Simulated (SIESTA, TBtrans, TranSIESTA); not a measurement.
# 7 atomic layers of GaAs(001), As-terminated, between Au(100) leads (relaxed at zero bias, lead layers held): electron transport, part 4 of 4

A study of how the conductance of 7 atomic layers of GaAs(001), As-terminated, between Au(100) leads (relaxed at zero bias, lead layers held) changes with the level of theory. The current runs along the third cell vector; the first and last atoms are layers of the leads.

SIESTA 5.4.2, TranSIESTA 5.4.2 and TBtrans 5.4.2; PBE, numerical atomic orbitals (DZP), PseudoDojo norm-conserving files converted to PSML; other levels are named step by step (the session's first sound run).

So far, transmission at the Fermi level: step 5 (transmission at zero bias) 0.263; step 7 (case periodic cell) 0.268; step 9 (case basis SZP, periodic cell) 0.255; step 11 (LDA PseudoDojo norm-conserving, case functional LDA, periodic …) 0.296.

**13. T(E) at 0 V**

This step: PBE, numerical atomic orbitals (DZP), PseudoDojo norm-conserving files converted to PSML; Hamiltonian of the periodic cell between leads' self-energies (TBtrans 5.4.2).

The input, TBT.fdf:

```
TS.Voltage 0 eV
TBT.HS DEV.TSHS
%block TBT.k
  24 0 0 0.0
  0 24 0 0.0
  0 0 1 0.0
%endblock TBT.k
%block TBT.Contour.line
  from -0.62 eV to 0.62 eV
  delta 0.04 eV
  method mid-rule
%endblock TBT.Contour.line
TBT.T.Bulk true
TBT.DOS.Gf true
TBT.T.Eig 0
TBT.Elecs.Eta 0.0001 eV
%include DEV.fdf
```

Run with:

```sh
$ OMP_NUM_THREADS=1 mpirun -n 4 tbtrans TBT.fdf > dense.tbt0.out
```

Output:

```text
[set-up: chosen lines alone; mixer, timer, moment and ruler lines and repeats of a warning are left out throughout]
                           *  WELCOME TO TBtrans  *
reinit: Reading from file TBT.fdf
reinit: System Label: DEV
tbt: Number of transport k-points = 290
tbt: Electronic temperature (reference)             =  300.0000 K
tbt: No applied bias
tbt:           >> Electrodes <<
tbt: >> Left
tbt:   Chemical shift                               =    0.000000 eV
tbt:   Electronic temperature                       =  300.000000 K
[...]
tbt:   Electronic temperature                       =  300.000000 K
tbt:   Electrode self-energy imaginary Eta          =  0.1000E-03 eV
ts:              >> TBtrans contour <<
 Left principal cell is perfect!
 Right principal cell is perfect!
Region (17): [A]-device
  [ 9 -- 25 ]
  [ 1 -- 8 ]
  [ 9 -- 14 ]
  [ 26 -- 33 ]
  [ 19 -- 25 ]
Region (4): [TRI] device region
tbt: [memory] sum of electrode and sparse: 10.764 MB
tbt: Estimated file size of DEV.TBT.nc: 21.381 MB
[...]
Currents (ensure entire Fermi function window):
Left -> Right, V [V] / I [A]:  0.00000     V /  0.00000     A
Left -> Right, V [V] / P [W]:  0.00000     V /  0.00000     W
```

It took 15 min on 4 MPI ranks of Arm Neoverse V1, shared host; peak memory 0.23 GiB.

One spin. Table of transmission by energy, zero at the Fermi level:

```csv
energy (eV),transmission
-0.600,0.214
-0.520,0.214
-0.440,0.217
-0.400,0.212
-0.320,0.208
-0.240,0.219
-0.160,0.232
-0.120,0.238
-0.040,0.237
0.000,0.250
0.040,0.271
0.120,0.289
0.160,0.303
0.240,0.300
0.320,0.301
0.400,0.323
0.440,0.335
0.520,0.328
0.600,0.323
```

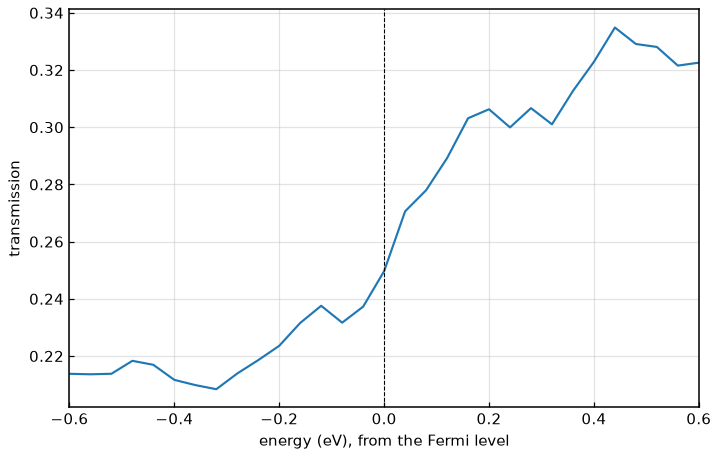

Transmission, plotted against energy.

The conductance is 0.253 G0, 5.8 % under that of the case PBE, DZP. Per area that is a resistance of 0.00887 Ω µm², or 7.69 fΩ m² once the contact resistance of the lead's 1.891 channels (thermal mean) is taken off.

**14. The ladder of levels**

This step: transmission of one junction over levels of basis, functional and code, with cost (SIESTA post-processed).

The levels are set side by side. They share one geometry, unless a row names other leads, so they differ by the settings that each row names.

Times from shared hosts. Ladder, by row:

```csv
level,program,"T at E_F, sum over listed spins",conductance (G0),r.m.s. of T(E) from the first row,"core-minutes, all zero-bias steps"
"PBE, DZP",TBtrans,0.263,0.2684,0,49.5
periodic cell,TBtrans,0.2677,0.2739,0.004184,41.77
"basis SZP, periodic cell",TBtrans,0.2554,0.2564,0.01939,16.25
"functional LDA, periodic cell",TBtrans,0.2961,0.3006,0.03131,39.34
"periodic cell, transverse k mesh 24×24",TBtrans,0.2497,0.2529,0.0171,85.79
```

1e-10 stands for smaller values and for energies where a level's lead has no channel. Table of transmission by energy, zero at the Fermi level:

```csv
energy (eV),"PBE, DZP",periodic cell,"basis SZP, periodic cell","functional LDA, periodic cell","periodic cell, transverse k mesh …"
-0.600,0.209,0.206,0.196,0.225,0.214
-0.520,0.187,0.185,0.173,0.204,0.214
-0.400,0.191,0.194,0.189,0.221,0.212
-0.320,0.209,0.209,0.200,0.231,0.208
-0.200,0.219,0.221,0.210,0.249,0.224
-0.120,0.234,0.240,0.230,0.272,0.238
0.000,0.263,0.268,0.255,0.296,0.250
0.040,0.301,0.307,0.283,0.316,0.271
0.120,0.270,0.277,0.245,0.321,0.289
0.200,0.292,0.285,0.270,0.310,0.306
0.240,0.291,0.300,0.263,0.352,0.300
0.320,0.293,0.288,0.257,0.318,0.301
0.400,0.316,0.312,0.284,0.331,0.323
0.440,0.337,0.332,0.309,0.334,0.335
0.480,0.327,0.326,0.309,0.345,0.329
0.600,0.328,0.326,0.308,0.350,0.323
```

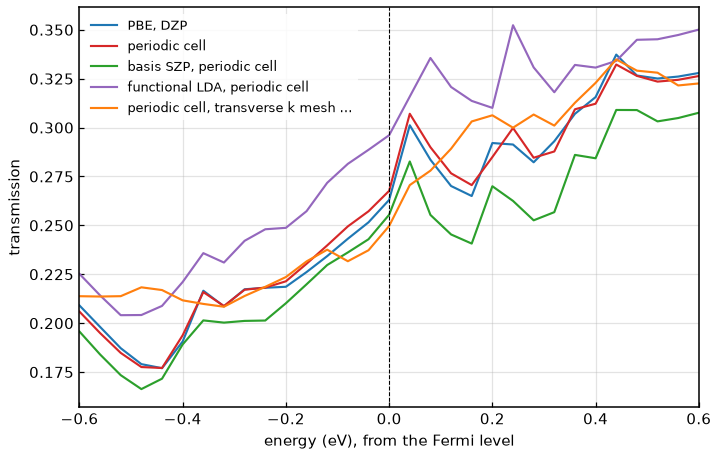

Transmission against energy.

**15. What came out**

```
conductance, PBE, DZP                                                                : 0.268 G₀
conductance, periodic cell                                                           : 0.274 G₀
conductance, basis SZP, periodic cell                                                : 0.256 G₀
conductance, functional LDA, periodic cell                                           : 0.301 G₀
conductance, periodic cell, transverse k mesh 24×24                                  : 0.253 G₀
largest force component left on a free atom in the relaxation shown, at its settings : 0.0559 eV/Å
```

In words: The conductance is 0.268 G0 by PBE, DZP and spans 0.253 (periodic cell, transverse k mesh 24×24) to 0.301 G0 (functional LDA, periodic cell) over the 5 levels of the ladder counted here; side tests aren't counted. So the choice matters moderately. In the case PBE, DZP the junction passes 14 % of what the lead's channels allow. Among rungs that give a conductance the cost spans 16 to 86 core-minutes on shared hosts, where costs within about 30 % count as alike and the number of cycles enters too; among the ladder's rungs the cheapest within 10 % of the conductance by PBE, DZP is basis SZP, periodic cell, a match at the Fermi level that need not hold over the whole curve. In the case PBE, DZP T(E) doesn't run one way near the Fermi level; it lies from 0.24 to 0.30 within 0.08 eV. T(E) is not on one transverse mesh throughout (12×12 and 24×24), so differences between cases hold the meshes' errors too. TranSIESTA warns that the electrodes have fewer than the 20 k-points along the current that it recommends. The first level has open boundaries; rungs on a periodic cell are best compared with each other, since against an open run the change of boundary enters too. The barrier is strained to the lead's lattice, with one termination and registry; semilocal functionals give it too small a gap. Spin-orbit coupling is left out. Of the session's 17 records, 4 are not shown: repeated electrode runs and relaxations, cycles of the same form as earlier ones, some side tests of settings, or summaries that rest on unsound runs.

[Logs are printed without paths, hosts, clocks, repeated set-up lines and the standing remarks that a program may print on its own settings, such as how far it seeks lower states.]

[Hosts, paths, dates, database ids (printed as entryN), source tags and the programs' standing remarks are cut or masked in the printed files.]

[The hand estimate by Mott's formula is printed only where it lies within 25 % of the full integral.]
